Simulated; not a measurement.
# Match the bands to the compounds

CF and CCl in single layers of one structure, both computed with PBE. They differ in one element alone, F and Cl, which stand in one column of the periodic table. Each panel has its zero at its own valence-band top.

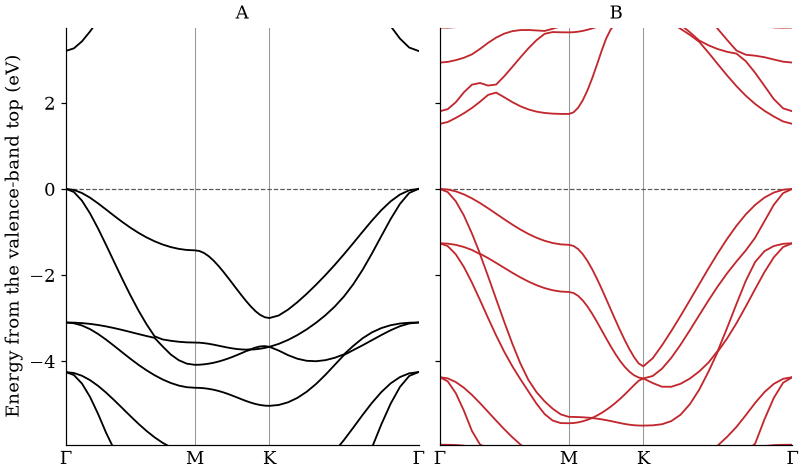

**Which panel shows which compound? The gap falls down the column in these runs.**

A is CF and B is CCl.

| compound | a (Å) | gap on the path (eV) | kind | valence top | conduction bottom |
| --- | --- | --- | --- | --- | --- |
| CF | 2.60 | 3.20 | direct | Γ | Γ |
| CCl | 2.90 | 1.51 | direct | Γ | Γ |

Both gaps are direct on this path.

Run times and hardware (SCF, bands and DOS, PBE-D3(BJ), 4 atoms, k-mesh 24×24×1, cutoff 420 eV), on shared hosts:

| formula | hardware | wall time |
| --- | --- | --- |
| CF | 2 threads of Intel Xeon at 2.50GHz (Skylake/Cascade Lake) | 24 s |
| CCl | 2 threads of Intel Xeon Platinum 8488C (Sapphire Rapids) | 9.2 s |
